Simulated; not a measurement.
# Formation energy of V_P in InP

A P vacancy (V_P) in InP (F4̄3m), in a supercell of 54 atoms, by HSE06, at geometries from r²SCAN. Zero on the horizontal axis is the valence edge.

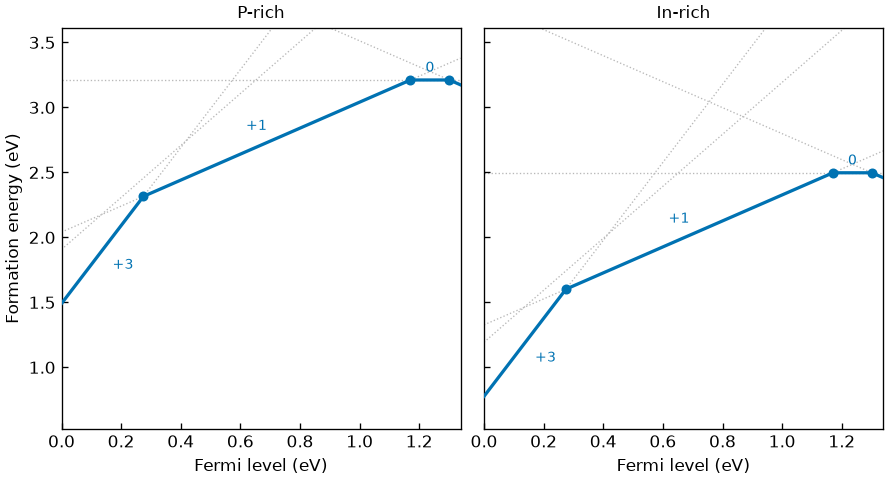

As the Fermi level rises through the gap, the lowest state goes +3 → +1 → 0 → −1. The transition levels are ε(+3/+1) = 0.27 eV, ε(+1/0) = 1.17 eV and ε(0/−1) = 1.30 eV above the valence edge. +2 is never the lowest state: the defect goes from +3 straight to +1, which is called negative-U behaviour. ε(+1/0) and ε(0/−1) lie so close to a band edge that a cell of 54 atoms can't tell them from shallow levels. The range of 0 is narrower than the shift that the finite-size corrections give these levels, so it is uncertain. Going from P-rich to In-rich conditions lowers all formation energies by 0.71 eV and leaves the transition levels where they are. Dotted lines continue the other charge states. Each limit is set by that element alone; where another compound of these elements is stable, the true range is narrower. Charge states from +3 to −1 were run. Charged states carry corrections for the periodic images and the potential's zero, of up to 0.62 eV. The gap is 1.34 eV in HSE06.

Values given without a source come from calculations.

Measured cost of this study's runs, whether or not they are used above, on shared hosts:

| run | level | formula | atoms | charge | k-mesh | cutoff | hardware | wall time |
| --- | --- | --- | --- | --- | --- | --- | --- | --- |
| SCF | HSE06 | In27P26 | 53 | -1 | 2×2×2 | 420 eV | 1 × NVIDIA GB200 (shared by up to 2 runs) with 32 threads of Arm Neoverse V2 | 21 s |
| SCF and fields at the nuclei | HSE06, spin-polarised | In27P26 | 53 | 0 | 2×2×2 | 420 eV | 1 × NVIDIA GB200 (shared by up to 2 runs) with 32 threads of Arm Neoverse V2 | 43 s |
| SCF | HSE06 | In27P26 | 53 | +1 | 2×2×2 | 420 eV | 1 × NVIDIA GB200 (shared by up to 2 runs) with 32 threads of Arm Neoverse V2 | 20 s |
| SCF and fields at the nuclei | HSE06, spin-polarised | In27P26 | 53 | +2 | 2×2×2 | 420 eV | 1 × NVIDIA GB200 (shared by up to 2 runs) with 32 threads of Arm Neoverse V2 | 42 s |
| SCF | HSE06 | In27P26 | 53 | +3 | 2×2×2 | 420 eV | 1 × NVIDIA GB200 (shared by up to 2 runs) with 32 threads of Arm Neoverse V2 | 21 s |
| SCF and bands | HSE06 | InP | 2 | 0 | 6×6×6 | 420 eV | 1 × NVIDIA GB200 (shared by up to 2 runs) with 32 threads of Arm Neoverse V2 | 26 s |
| place-levels (post-processing) | HSE06 | In27P26 | 53 | 0 | – | – | 32 threads of Arm Neoverse V2 | 0.25 s |

Each time is that of one step. Some steps read the files of earlier runs, which need not all be listed here.
